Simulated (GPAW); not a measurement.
**puckered GeS monolayer: simulated STM images**

Aim: Tersoff-Hamann images of puckered GeS monolayer at several biases.

Method: GPAW, PAW setups; layer in a repeated cell with vacuum, relaxation of atoms and in-plane cell, in the first sound run; inputs show where later runs differ, in GPAW 26.7.0.

### 1. The structure

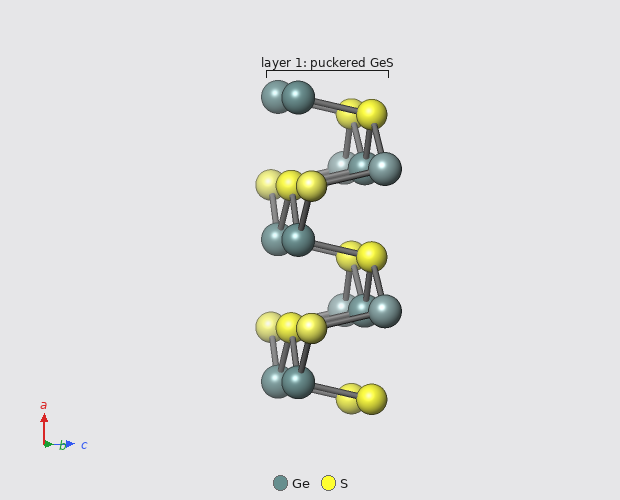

The starting structure, seen from the side, with the c axis across the page (germanium teal, sulfur yellow). 2×1×1 cells are drawn. Some periodic images of atoms are drawn too.

The cell holds 4 atoms: 2 Ge and 2 S. Cell: a = 4.470 Å, b = 3.670 Å, c = 16.440 Å, α = 90.0°, β = 90.0°, γ = 90.0°. Vacuum lies along c.

### 2. Relaxation

Forces are removed first; all later runs use this geometry.

File run.py:

```python
import json
import numpy as np
from ase import Atoms
from ase.filters import FrechetCellFilter
from ase.optimize import BFGS
from gpaw import GPAW, PW

slab = Atoms(
    ['Ge', 'S', 'S', 'Ge'],
    positions=[
        [0.26820, 0.00000, 7.00000],
        [1.96680, 1.83500, 7.10000],
        [4.20180, 0.00000, 9.34000],
        [2.50320, 1.83500, 9.44000]],
    cell=[[4.47, 0.0, 0.0], [0.0, 3.67, 0.0], [0.0, 0.0, 16.44]],
    pbc=[True, True, True])

slab.calc = GPAW(mode=PW(600), xc='PBE', kpts={'size': (6, 8, 1), 'gamma': True},
                 occupations={'name': 'fermi-dirac', 'width': 0.05}, nbands='200%',
                 convergence={'density': 1e-05}, maxiter=200,
                 symmetry={'tolerance': 1e-3}, txt='slab.txt')
result = {}
# The in-plane cell is free; stress needs a cell that repeats along all three vectors
path = []
opt = BFGS(FrechetCellFilter(slab, mask=[1, 1, 0, 0, 0, 1]), maxstep=0.2)
opt.attach(lambda: path.append((slab.get_potential_energy(), slab.positions.tolist(), slab.get_forces().tolist())))
result['relaxed'] = bool(opt.run(fmax=0.02, steps=45))
result['path'] = path
result['cell'] = slab.cell.tolist()
print('in-plane lattice', slab.cell.cellpar().round(4)[[0, 1, 5]])
energy = slab.get_potential_energy()
fermi = slab.calc.get_fermi_level()
v = slab.calc.get_electrostatic_potential().mean((0, 1)) - fermi
n = slab.calc.get_pseudo_density().mean((0, 1))
L = slab.cell[2, 2]
z = np.arange(len(v)) * L / len(v)
low, high = slab.positions[:, 2].min(), slab.positions[:, 2].max()
below, above = np.interp([low - 4.8, high + 4.8], z, v)
slopes = [np.interp(x, z, np.gradient(v, z)) for x in (low - 4.8, high + 4.8)]
eps = np.array([[slab.calc.get_eigenvalues(k, s) for k in range(len(slab.calc.get_ibz_k_points()))]
                for s in range(slab.calc.get_number_of_spins())]) - fermi
top, bottom = eps[eps < 0].max(), eps[eps > 0].min()
dipole = slab.get_dipole_moment()[2]
print(f'energy {energy:.4f} eV, Fermi level {fermi:.4f} eV, dipole {dipole:.5f} e A')
print(f'potential 4.8 A off the faces, from the Fermi level: lower {below:.4f} eV, upper {above:.4f} eV')
print(f'slope of the potential there: lower {slopes[0]:.5f}, upper {slopes[1]:.5f} eV/A')
print(f'nearest levels on the mesh: {top:.4f} and {bottom:.4f} eV')
print('magnetic moment', round(slab.get_magnetic_moment(), 3))
result.update(energy=energy, fermi=fermi, dipole=dipole, below=below, above=above, slopes=slopes, edges=[top, bottom],
              z=z.tolist(), v=v.tolist(), n=n.tolist(), positions=slab.positions.tolist(),
              forces=slab.get_forces(apply_constraint=False).tolist(), moments=slab.get_magnetic_moments().tolist())
json.dump(result, open('result.json', 'w'))
```

Command:

```console
OMP_NUM_THREADS=1 OPENBLAS_NUM_THREADS=1 python run.py
```

What it wrote:

```text
Step          Energy          fmax
BFGS:    0      -18.157727        0.192053
BFGS:    1      -18.159692        0.172957
BFGS:    2      -18.166504        0.094578
BFGS:    3      -18.166922        0.086806
BFGS:    4      -18.171212        0.078979
BFGS:    5      -18.171496        0.073133
BFGS:    6      -18.172218        0.041867
BFGS:    7      -18.172466        0.018328
in-plane lattice [ 4.4257  3.6661 90.    ]
energy -18.1725 eV, Fermi level -0.9446 eV, dipole 0.00103 e A
potential 4.8 A off the faces, from the Fermi level: lower 4.2011 eV, upper 4.2011 eV
slope of the potential there: lower -0.00026, upper 0.00027 eV/A
nearest levels on the mesh: -0.8927 and 0.8673 eV
magnetic moment 0.0
```

Wall time 5.6 min (1 thread of Arm Neoverse V2, shared host); peak memory 0.41 GiB.

Numbers from this step:

* dipole along the normal: 0.001031 e·Å
* levels nearest the Fermi level on the mesh: -0.8927, 0.8673 eV from the Fermi level

Electrostatic potential energy of an electron (without an applied field's), less the Fermi level, planar mean against z:

```csv
z (Å),"electrostatic potential energy of an electron (without an applied field's), less the Fermi level, planar mean (eV)"
0,4.20
1,4.20
2,4.20
3,4.20
4,4.19
5,4.06
6,1.66
7,-19.1
8,0.258
9,-10.8
10,-4.45
11,3.70
12,4.17
13,4.20
14,4.20
15,4.20
16,4.20
```

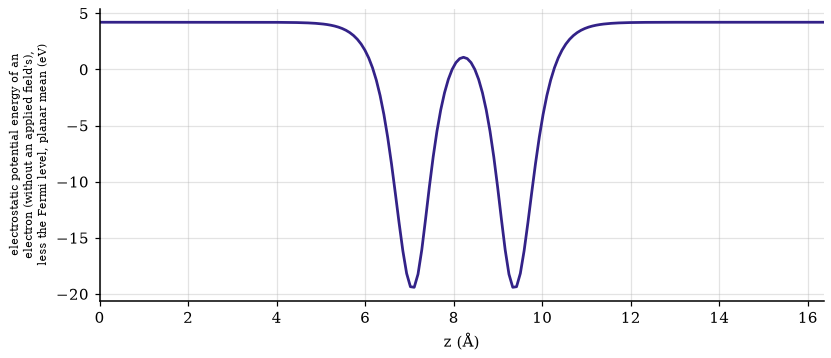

Electrostatic potential energy of an electron (without an applied field's), less the Fermi level, planar mean, plotted against z.

The pseudo valence density, planar mean oscillates, so the rows of the table below give means over windows of 0.86 Å about each position, cut where the curve ends. Its maxima inside the range that stand out by 2 % of the span (Å: e/Å³): 6.51: 0.316, 7.36: 0.367, 9.08: 0.367, 9.93: 0.316. Its minima: 7.02: 0.217, 8.22: 0.177, 9.42: 0.217.

Table of pseudo valence density, planar mean by z; means over each step:

```csv
z (Å),"pseudo valence density, planar mean (e/Å³)"
3.01,2.6e-5
3.87,3.2e-4
4.73,0.00392
5.59,0.0468
6.45,0.247
7.31,0.299
8.17,0.209
9.03,0.303
9.89,0.257
10.75,0.0617
11.61,0.00530
12.47,4.3e-4
13.33,3.5e-5
```

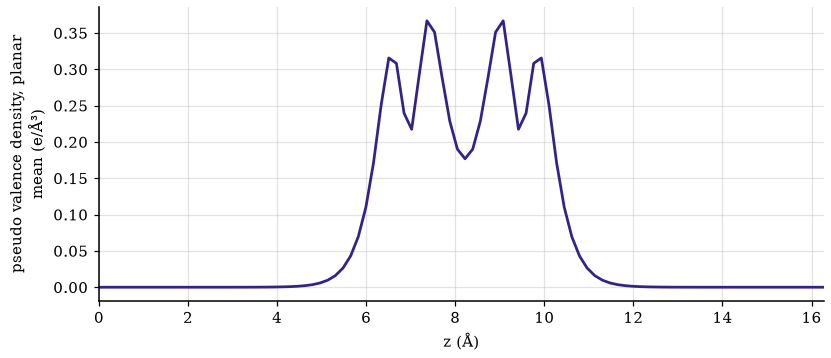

Pseudo valence density, planar mean against z.

The relaxation lowered the energy of the cell by 0.0147 eV (energies extrapolated to zero smearing; the optimiser's log prints free energies). The largest force left on a free atom is 0.018 eV/Å.

### 3. The slab's potential

The work function is the vacuum plateau of the electrostatic potential less the Fermi level; a dipole layer lets the two faces have plateaus of their own.

This step: GPAW, PAW setups; slab in vacuum (GPAW 26.7.0).

The cell differs from the one that the last finished run ended in (c 16.440 → 16.560 Å).

File run.py:

```python
import json
import numpy as np
from ase import Atoms
from ase.dft.stm import STM
from gpaw import GPAW, PW

slab = Atoms(
    ['Ge', 'S', 'S', 'Ge'],
    positions=[
        [0.28210, 0.00000, 7.00000],
        [1.93072, 1.83303, 7.20259],
        [4.14356, 0.00000, 9.35780],
        [2.49495, 1.83303, 9.56041]],
    cell=[[4.42568, 0.0, 0.0], [-0.0, 3.66606, 0.0], [0.0, 0.0, 16.5604]],
    pbc=[True, True, False])

slab.calc = GPAW(mode=PW(400), xc='PBE', kpts={'size': (6, 8, 1), 'gamma': True},
                 occupations={'name': 'fermi-dirac', 'width': 0.05}, nbands='200%',
                 convergence={'density': 1e-05}, maxiter=200,
                 poissonsolver={'dipolelayer': 'xy'},
                 symmetry={'tolerance': 1e-3}, txt='slab.txt')
result = {}
energy = slab.get_potential_energy()
fermi = slab.calc.get_fermi_level()
v = slab.calc.get_electrostatic_potential().mean((0, 1)) - fermi
n = slab.calc.get_pseudo_density().mean((0, 1))
L = slab.cell[2, 2]
z = np.arange(len(v)) * L / len(v)
low, high = slab.positions[:, 2].min(), slab.positions[:, 2].max()
below, above = np.interp([low - 4.8, high + 4.8], z, v)
slopes = [np.interp(x, z, np.gradient(v, z)) for x in (low - 4.8, high + 4.8)]
eps = np.array([[slab.calc.get_eigenvalues(k, s) for k in range(len(slab.calc.get_ibz_k_points()))]
                for s in range(slab.calc.get_number_of_spins())]) - fermi
top, bottom = eps[eps < 0].max(), eps[eps > 0].min()
dipole = slab.get_dipole_moment()[2]
print(f'energy {energy:.4f} eV, Fermi level {fermi:.4f} eV, dipole {dipole:.5f} e A')
print(f'potential 4.8 A off the faces, from the Fermi level: lower {below:.4f} eV, upper {above:.4f} eV')
print(f'slope of the potential there: lower {slopes[0]:.5f}, upper {slopes[1]:.5f} eV/A')
print(f'nearest levels on the mesh: {top:.4f} and {bottom:.4f} eV')
print('magnetic moment', round(slab.get_magnetic_moment(), 3))
result.update(energy=energy, fermi=fermi, dipole=dipole, below=below, above=above, slopes=slopes, edges=[top, bottom],
              z=z.tolist(), v=v.tolist(), n=n.tolist(), positions=slab.positions.tolist(),
              forces=slab.get_forces(apply_constraint=False).tolist(), moments=slab.get_magnetic_moments().tolist())

# Images need the states of the whole zone, up to time reversal
slab.calc = slab.calc.fixed_density(symmetry={'point_group': False}, txt='states.txt', nbands='290%',
                                    convergence={'bands': 'CBM+1.3'})
stm = STM(slab)
result['stm'] = []
for bias in [-1.0, 1.0]:
    height = high + 4.0
    current = stm.get_averaged_current(bias, height)
    x, y, h = stm.scan(bias, current)
    i, f = divmod(height / L * stm.ldos.shape[2], 1)
    I = abs((1 - f) * stm.ldos[:, :, int(i)] + f * stm.ldos[:, :, int(i) + 1])
    print(f'bias {bias} V: mean current at 4.0 A {current:.4e}, corrugation {np.ptp(h):.4f} A')
    result['stm'].append(dict(bias=bias, current=current, h=(h - high).tolist(), I=I.tolist()))
json.dump(result, open('result.json', 'w'))
```

What it wrote:

```text
energy -18.1448 eV, Fermi level -0.9693 eV, dipole 0.00103 e A
potential 4.8 A off the faces, from the Fermi level: lower 4.2022 eV, upper 4.2021 eV
slope of the potential there: lower -0.00026, upper 0.00026 eV/A
nearest levels on the mesh: -0.8919 and 0.8691 eV
magnetic moment 0.0
bias -1.0 V: mean current at 4.0 A 2.3220e-07, corrugation 0.7296 A
bias 1.0 V: mean current at 4.0 A 5.5850e-06, corrugation 0.1897 A
```

It took 60 s on 1 thread; peak memory 0.33 GiB.

This step gave:

```yaml
dipole_along_the_normal: 0.001035 e·Å
levels_nearest_the_fermi_level_on_the_mesh: -0.8919, 0.8691 eV from the Fermi level
upper_work_function: 4.202 eV
lower_work_function: 4.202 eV
corrugation_minus_1: 0.7296 Å
corrugation_1: 0.1897 Å
upper_ionisation_energy: 5.094 eV
```

Table of electrostatic potential energy of an electron (without an applied field's), less the Fermi level, planar mean by z:

```csv
z (Å),"electrostatic potential energy of an electron (without an applied field's), less the Fermi level, planar mean (eV)"
0,4.20
2,4.20
4,4.20
6,2.07
8,-0.259
10,-5.91
12,4.17
14,4.20
16,4.20
```

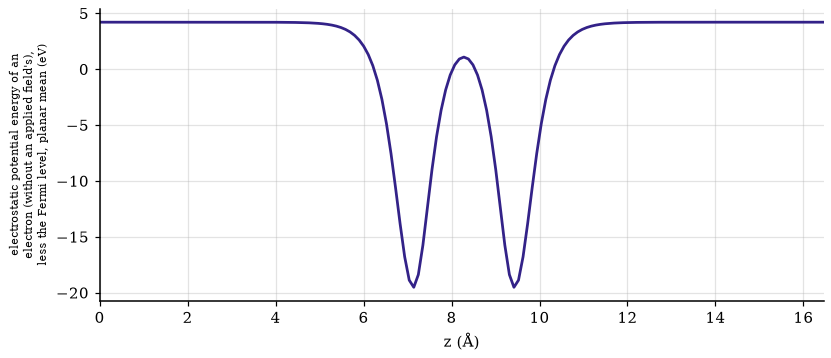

Electrostatic potential energy of an electron (without an applied field's), less the Fermi level, planar mean against z.

The pseudo valence density, planar mean oscillates, so the rows of the table below give means over windows of 0.83 Å about each position, cut where the curve ends. Its maxima inside the range that stand out by 2 % of the span (Å: e/Å³): 6.62: 0.323, 7.45: 0.370, 9.11: 0.370, 9.94: 0.323. Its minima: 7.04: 0.213, 8.28: 0.177, 9.52: 0.213.

Pseudo valence density, planar mean against z; means over each step:

```csv
z (Å),"pseudo valence density, planar mean (e/Å³)"
2.90,1.6e-5
3.73,1.8e-4
4.56,0.00200
5.39,0.0226
6.22,0.182
7.05,0.282
7.88,0.259
8.71,0.266
9.54,0.279
10.37,0.170
11.20,0.0203
12.03,0.00179
12.86,1.6e-4
13.69,1.4e-5
```

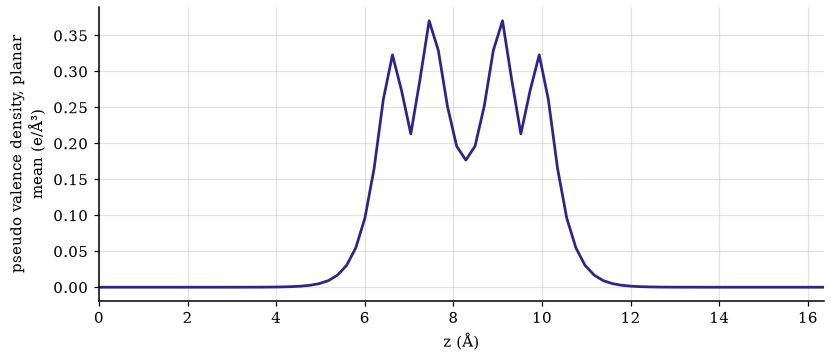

Pseudo valence density, planar mean against z.

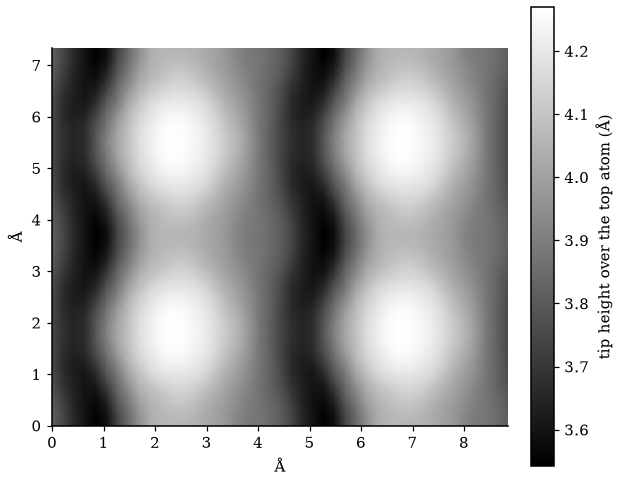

Tip height over the top atom over a1 and a2. Sample bias -1 V, constant current at the mean current 4.0 Å over the top atom. The cell is repeated, with its origin at the lower left corner.

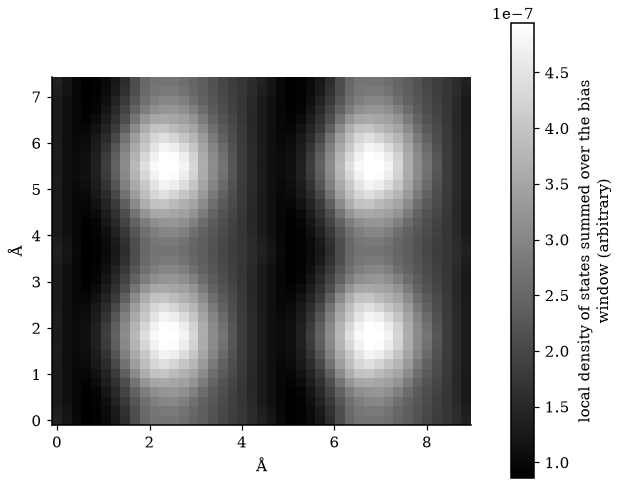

Local density of states summed over the bias window over a1 and a2. Sample bias -1 V, constant height 4.0 Å over the top atom. The cell is repeated, with its origin at the lower left corner.

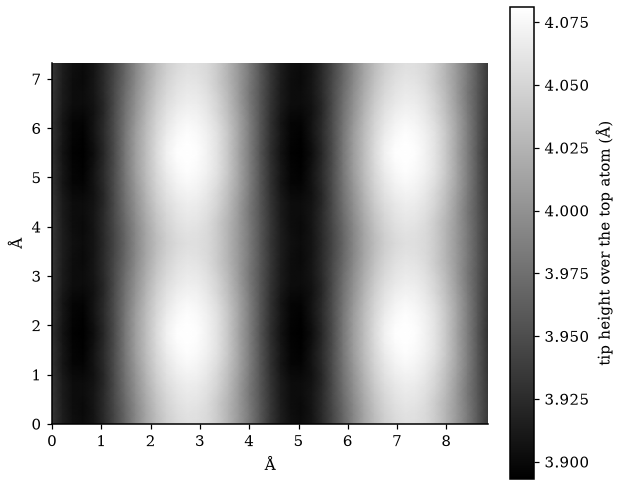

Tip height over the top atom over a1 and a2. Sample bias 1 V, constant current at the mean current 4.0 Å over the top atom. The cell is repeated, with its origin at the lower left corner.

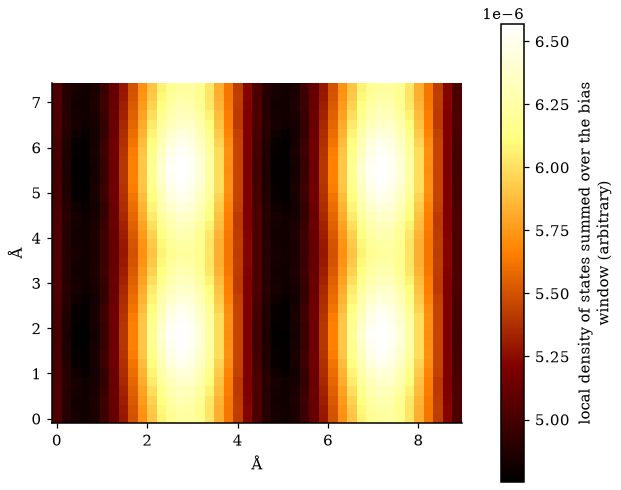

Local density of states summed over the bias window over a1 and a2. Sample bias 1 V, constant height 4.0 Å over the top atom. The cell is repeated, with its origin at the lower left corner.

The layer is gapped, so the Fermi level lies somewhere inside the gap, set by smearing and numerics, and these work functions are no property of the material; the band edges below the vacuum level are. The potential is flat to 2.6e-4 eV/Å where it is read, so the vacuum is wide enough.

### 4. A changed run

One more run, with changed settings.

run.py, as its differences from that of step 3:

```diff
@@ -3,3 +3,2 @@
 from ase import Atoms
-from ase.dft.stm import STM
 from gpaw import GPAW, PW
@@ -14,3 +13,3 @@
     cell=[[4.42568, 0.0, 0.0], [-0.0, 3.66606, 0.0], [0.0, 0.0, 16.5604]],
-    pbc=[True, True, False])
+    pbc=[True, True, True])
 
@@ -18,3 +17,3 @@
                  occupations={'name': 'fermi-dirac', 'width': 0.05}, nbands='200%',
-                 convergence={'density': 1e-05}, maxiter=200,
+                 convergence={'density': 1e-05}, maxiter=100,
                  poissonsolver={'dipolelayer': 'xy'},
@@ -43,16 +42,2 @@
               forces=slab.get_forces(apply_constraint=False).tolist(), moments=slab.get_magnetic_moments().tolist())
-
-# Images need the states of the whole zone, up to time reversal
-slab.calc = slab.calc.fixed_density(symmetry={'point_group': False}, txt='states.txt', nbands='290%',
-                                    convergence={'bands': 'CBM+1.3'})
-stm = STM(slab)
-result['stm'] = []
-for bias in [-1.0, 1.0]:
-    height = high + 4.0
-    current = stm.get_averaged_current(bias, height)
-    x, y, h = stm.scan(bias, current)
-    i, f = divmod(height / L * stm.ldos.shape[2], 1)
-    I = abs((1 - f) * stm.ldos[:, :, int(i)] + f * stm.ldos[:, :, int(i) + 1])
-    print(f'bias {bias} V: mean current at 4.0 A {current:.4e}, corrugation {np.ptp(h):.4f} A')
-    result['stm'].append(dict(bias=bias, current=current, h=(h - high).tolist(), I=I.tolist()))
 json.dump(result, open('result.json', 'w'))
```

What it wrote:

```text
AssertionError
```

It took 0.72 s on 1 thread; peak memory 0.13 GiB.

The input was rejected at the start.

The fault put into the input: a dipole layer in a cell that repeats along the normal (pbc_z = true).

### 5. Outcome

```yaml
work_function_both_faces_fermi_level_placed_in_the_gap_by_the_smearing: 4.20 eV
ionisation_energy_from_the_upper_face_highest_filled_level_on_the_mesh: 5.09 eV
electron_affinity_from_the_upper_face_lowest_empty_kohn_sham_level_on_the_mesh: 3.33 eV
dipole_along_the_normal: 0.0010 e Å, near the numerical noise
corrugation_at_minus_1_v: 0.730 Å
corrugation_at_1_v: 0.190 Å
```

The corrugation at constant current is largest at -1 V, where the tip height varies by 0.73 Å over the cell. Negative sample bias images filled states, positive bias empty ones. The levels nearest the Fermi level on the mesh lie 1.76 eV apart, so the slab is gapped there: the smearing puts the Fermi level inside the gap, and from either face the ionisation energy is the work function plus 0.89 eV. Both are Kohn-Sham levels on the mesh, and semilocal gaps are too small, so the affinity tends to come out too large and the ionisation energy too small. The images are of Tersoff-Hamann type: an s-wave tip, no tip-sample forces, heights closer than in a microscope. Biases count from a Fermi level whose place in the gap is arbitrary, so only their reach past the band edges has a meaning. The small printed dipole stands for a step of -12 meV from the lower to the upper face, and the probes find -0.044 meV; values this small are near the numerical noise of both. The layer's cell and atoms come from the relaxation; spin-orbit coupling and temperature are left out.

[Logs are printed without paths, hosts, clocks, repeated set-up lines and the standing remarks that a program may print on its own settings, such as how far it seeks lower states.]

[Hosts, paths, dates, database ids (printed as entryN), source tags and the programs' standing remarks are cut or masked in the printed files.]
